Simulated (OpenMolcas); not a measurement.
# A workflow on C4H2N (3-cyano propargyl radical)

We compute a single-point energy (doublet C4H2N, ROHF/ANO-XS-MB), then the excited states (doublet C4H2N, CASSCF(3,3)/ANO-XS-VDZ), then the excited states (doublet C4H2N, CASPT2(3,3)/ANO-XS-VDZ), then a single-point energy (quartet C4H2N, CASPT2(3,3)/ANO-XS-VDZ) of C4H2N. 

The calculation is run with OpenMolcas 26.06.

## (1) Starting point

The species is C4H2N (7 atoms), meant as a doublet with charge 0. SMILES: `[CH2]C#CC#N`. Geometry: relaxed at GFN2-xTB.

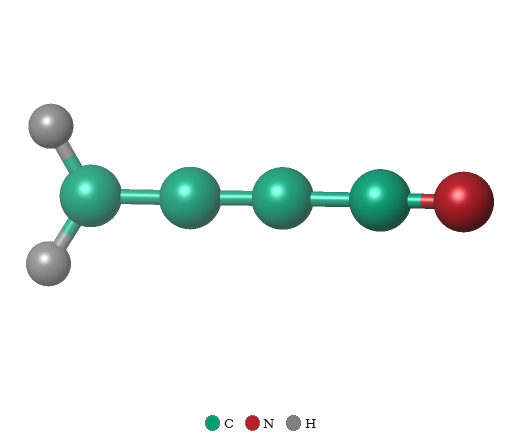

Viewed from a chosen angle; carbon teal, nitrogen red, hydrogen grey.

## (2) The energy at ROHF/ANO-XS-MB (DKH2) (run 1)

step1.inp reads:

```
&GATEWAY
 Coord
 7
 bohr
 C     -1.30980697     1.88554983     2.18696115
 C     -0.37994833     0.44682574     0.34370339
 C      0.53568066    -0.88116039    -1.35332736
 C      1.71921614    -2.48916615    -2.91401438
 N      2.78864994    -3.90358836    -4.19530538
 H     -2.99238132     1.34482360     3.19084036
 H     -0.36142902     3.59671573     2.74116113
 Basis = ANO-XS-MB
 Group = NoSym

&SEWARD
 Relativistic = R02E00

&SCF
 UHF
 Spin = 2
 PrOrbitals = 0

&RASSCF
 FileOrb = $Project.UnaOrb
 Spin = 2
 Nactel = 1 0 0
 Inactive = 16
 Ras2 = 1
 OutOrbitals = Canonical
 OrbListing = Nothing
```

Started as:

```bash
$ export MOLCAS_MEM=1860
$ pymolcas step1.inp > step1.log
```

The program printed:

```text
--- Start Module: gateway ---
[...]
--- Stop Module: gateway /rc=_RC_ALL_IS_WELL_ ---
[...]
      Basis functions           27
[...]
--- Start Module: scf ---
[...]
       Convergence after  18 Iterations
[...]
::    Total SCF energy                               -206.5399605245
[...]
      Total spin, S                                     0.7895927207
[...]
--- Stop Module: scf /rc=_RC_ALL_IS_WELL_ ---
--- Start Module: rasscf ---
[...]
      Number of active orbitals                  1
[...]
      Spin quantum number                      0.5
[...]
      Active orbitals                            1
[...]
      Number of CSFs                             1
[...]
      Number of root(s) required                 1
[...]
      Convergence after 19 iterations
[...]
      printout of CI-coefficients larger than  0.05 for root  1
      energy=    -206.508799
      conf/sym  1     Coeff  Weight
             1  u   1.00000 1.00000
      Natural orbitals and occupation numbers for root  1
      sym 1:   1.000000
      ************************************************************************************************************************
      *                                                    Final results                                                     *
[...]
::    RASSCF root number  1 Total energy:   -206.50879917
[...]
      Total electronic charge=   33.000000
      Total            charge=   -0.000000
[...]
      Dipole Moment (debye):
      Origin of the operator (angstrom)=    0.3509   -0.5136   -0.6084
                   X= -1.1488E+00               Y=  1.6879E+00               Z=  1.9966E+00           Total=  2.8557E+00
      Quadrupole Moment (debye*angstrom):
[...]
--- Stop Module: rasscf /rc=_RC_ALL_IS_WELL_ ---
[...]
```

Run time: 2.5 s. Hardware: 1 thread of Intel Xeon 6975P-C (Granite Rapids), shared host; peak memory 0.37 GiB.

## (3) The vertical excitations at CASSCF(3,3)/ANO-XS-VDZ (DKH2, RICD fitting, 3 states averaged) (run 2)

step2.inp reads:

```
* C4H2N CASSCF

&GATEWAY
  Coord
  7
  bohr
  C     -1.30980697     1.88554983     2.18696115
  C     -0.37994833     0.44682574     0.34370339
  C      0.53568066    -0.88116039    -1.35332736
  C      1.71921614    -2.48916615    -2.91401438
  N      2.78864994    -3.90358836    -4.19530538
  H     -2.99238132     1.34482360     3.19084036
  H     -0.36142902     3.59671573     2.74116113
  Basis
  ANO-XS-MB
  Group
  NoSym

&SEWARD
  Relativistic
  R02E00

&RASSCF
  FileOrb
  $CurrDir/step1.RasOrb
  Alter
  2
  1 9 16
  1 18 21
  Spin
  2
  Nactel
  3 0 0
  Inactive
  15
  Ras2
  3
  CIRoot
  3 3 1
  OrbListing
  Nothing
>>> COPY $Project.RunFile RUNFIL1
>>> COPY $Project.RasOrb INPORB

&GATEWAY
  Coord
  7
  bohr
  C     -1.30980697     1.88554983     2.18696115
  C     -0.37994833     0.44682574     0.34370339
  C      0.53568066    -0.88116039    -1.35332736
  C      1.71921614    -2.48916615    -2.91401438
  N      2.78864994    -3.90358836    -4.19530538
  H     -2.99238132     1.34482360     3.19084036
  H     -0.36142902     3.59671573     2.74116113
  Basis
  ANO-XS-VDZ
  Group
  NoSym
  RICD

&SEWARD
  Relativistic
  R02E00
>>> COPY $Project.RunFile RUNFIL2

&EXPBAS

&RASSCF
  FileOrb
  $Project.ExpOrb
  Spin
  2
  Nactel
  3 0 0
  Inactive
  15
  Ras2
  3
  CIRoot
  3 3 1
  OrbListing
  Nothing
  OrbAppear
  Compact
```

Started as:

```bash
$ export MOLCAS_MEM=1860
$ pymolcas step2.inp > step2.log
```

The program printed:

```text
--- Start Module: gateway ---
[...]
--- Stop Module: gateway /rc=_RC_ALL_IS_WELL_ ---
[...]
      Basis functions           27
[...]
      Number of active orbitals                  3
[...]
      Spin quantum number                      0.5
[...]
      Active orbitals                            3
[...]
      Number of CSFs                             8
[...]
      Number of root(s) required                 3
[...]
      Convergence after 52 iterations
[...]
      printout of CI-coefficients larger than  0.05 for root  1
      energy=    -206.517413
      conf/sym  111     Coeff  Weight
             1  2u0  -0.98318 0.96664
             8  0u2  -0.17503 0.03064
[...]
      Natural orbitals and occupation numbers for root  1
      sym 1:   1.936315   1.000000   0.063685
      Natural orbitals and occupation numbers for root  2
      sym 1:   1.023582   1.946282   0.030136
      Natural orbitals and occupation numbers for root  3
      sym 1:   1.971921   0.056154   0.971926
      ************************************************************************************************************************
      *                                                    Final results                                                     *
[...]
::    RASSCF root number  1 Total energy:   -206.51741271
::    RASSCF root number  2 Total energy:   -206.39557972
::    RASSCF root number  3 Total energy:   -206.34234859
[...]
      Basis functions           49
[...]
--- Start Module: expbas ---
[...]
--- Start Module: rasscf ---
[...]
      Convergence after 16 iterations
[...]
      Natural orbitals and occupation numbers for root  1
      sym 1:   1.942255   1.000000   0.057745
      Natural orbitals and occupation numbers for root  2
      sym 1:   1.025061   1.944478   0.030460
      Natural orbitals and occupation numbers for root  3
      sym 1:   1.971115   0.057752   0.971132
      ************************************************************************************************************************
      *                                                    Final results                                                     *
[...]
::    RASSCF root number  1 Total energy:   -206.97177580
::    RASSCF root number  2 Total energy:   -206.85446436
::    RASSCF root number  3 Total energy:   -206.80713899
[...]
      Total electronic charge=   33.000000
      Total            charge=   -0.000000
[...]
      Dipole Moment (debye):
      Origin of the operator (angstrom)=    0.3509   -0.5136   -0.6084
                   X= -2.9055E+00               Y=  4.1420E+00               Z=  4.3571E+00           Total=  6.6770E+00
      Quadrupole Moment (debye*angstrom):
[...]
```

Wall time 5.7 s (1 thread of Intel Xeon 6975P-C (Granite Rapids), shared host); peak memory 0.37 GiB.

The roots found:

```
excited state  energy (eV)
            1        3.192
            2        4.480
```

Run 3 isn't shown in full; the table further down has it.

## (4) The quartet: the energy at CASPT2(3,3)/ANO-XS-VDZ (DKH2, RICD fitting, ipea shift 0.25 Eh, pt2 variant SS) (run 4)

step4.input reads:

```
* C4H2N CASPT2
&GATEWAY
Coord
7
angstrom
C       -0.693120       0.997790       1.157290
C       -0.201060       0.236450       0.181880
C        0.283470      -0.466290      -0.716150
C        0.909770      -1.317210      -1.542030
N        1.475690      -2.065690      -2.220060
H       -1.583500       0.711650       1.688520
H       -0.191260       1.903300       1.450560
Basis
ANO-XS-VDZ
Group
NoSym
RICD
&SEWARD
Relativistic
R02E00
&RASSCF
FileOrb
$CurrDir/step2.RasOrb
Spin
4
Nactel
3 0 0
Inactive
15
Ras2
3
OrbListing
Nothing
OrbAppear
Compact
&CASPT2
Imaginary
0.2
&RASSI
NrOfJobIphs
1 all
IphNames
JOBMIX
EJob
```

Started as:

```bash
$ export MOLCAS_MEM=1860
$ pymolcas step4.input > step4.log
```

The program printed:

```text
--- Start Module: gateway ---
[...]
--- Stop Module: gateway /rc=_RC_ALL_IS_WELL_ ---
[...]
      Basis functions           49
[...]
      Number of active orbitals                  3
[...]
      Spin quantum number                      1.5
[...]
      Active orbitals                            3
[...]
      Number of CSFs                             1
[...]
      Number of root(s) required                 1
[...]
      Convergence after 31 iterations
[...]
      printout of CI-coefficients larger than  0.05 for root  1
      energy=    -206.813093
      conf/sym  111     Coeff  Weight
             1  uuu   1.00000 1.00000
      Natural orbitals and occupation numbers for root  1
      sym 1:   1.000000   1.000000   1.000000
      ************************************************************************************************************************
      *                                                    Final results                                                     *
[...]
::    RASSCF root number  1 Total energy:   -206.81309304
[...]
      Total electronic charge=   33.000000
      Total            charge=   -0.000000
[...]
      Dipole Moment (debye):
      Origin of the operator (angstrom)=    0.3509   -0.5136   -0.6084
                   X= -2.0850E+00               Y=  2.9714E+00               Z=  3.3057E+00           Total=  4.9096E+00
      Quadrupole Moment (debye*angstrom):
[...]
--- Start Module: caspt2 ---
[...]
      E2 (Variational):          -0.4125947027
      Total energy:            -207.2256877430
[...]
      Reference weight:           0.84228
[...]
::    CASPT2 Root  1     Total energy:   -207.22568774
[...]
--- Stop Module: caspt2 /rc=_RC_ALL_IS_WELL_ ---
--- Start Module: rassi ---
[...]
 ###    WARNING: EJOB used when HEFF is available, possible                  ###
 ###    extra interaction between states is ignored!                         ###
 ###############################################################################
[...]
::    RASSI State    1     Total energy:    -207.22568774300737
[...]
  SPIN-FREE ENERGIES:
  (Shifted by EMIN (a.u.) =       -207.2256877430)
 SF State       Relative EMIN(au)   Rel lowest level(eV)    D:o, cm**(-1)
     1             0.0000000000        0.0000000000              0.0000
[...]
--- Stop Module: rassi /rc=_RC_ALL_IS_WELL_ ---
[...]
```

Run time: 2.9 s. Hardware: 1 thread of Intel Xeon 6975P-C (Granite Rapids), shared host; peak memory 0.08 GiB.

## (5) Overview of the runs

```
run                                                                                               level  integral approximation     task     partner  energy (Eh)  dipole moment (D) of the reference  wall time
  1                                                                               ROHF/ANO-XS-MB (DKH2)                    none   energy        base  -206.508799                                2.86      2.5 s
  2                                      CASSCF(3,3)/ANO-XS-VDZ (DKH2, RICD fitting, 3 states averaged)                    RICD  excited        base  -206.971776                                4.53      5.7 s
  3  CASPT2(3,3)/ANO-XS-VDZ (DKH2, RICD fitting, ipea shift 0.25 Eh, pt2 variant MS, 3 states averaged)                    RICD  excited        base  -207.418669                                4.53      2.6 s
  4                     CASPT2(3,3)/ANO-XS-VDZ (DKH2, RICD fitting, ipea shift 0.25 Eh, pt2 variant SS)                    RICD   energy  other spin  -207.225688                                4.91      2.9 s
```

## (6) Outcome

```
                               quantity          value
                  quartet: total energy  -207.22569 Eh
quartet: dipole moment (CASSCF density)         4.91 D
```

In run 1 the basis is minimal, so the values are rough. All runs together took 14 s, the longest 5.7 s.
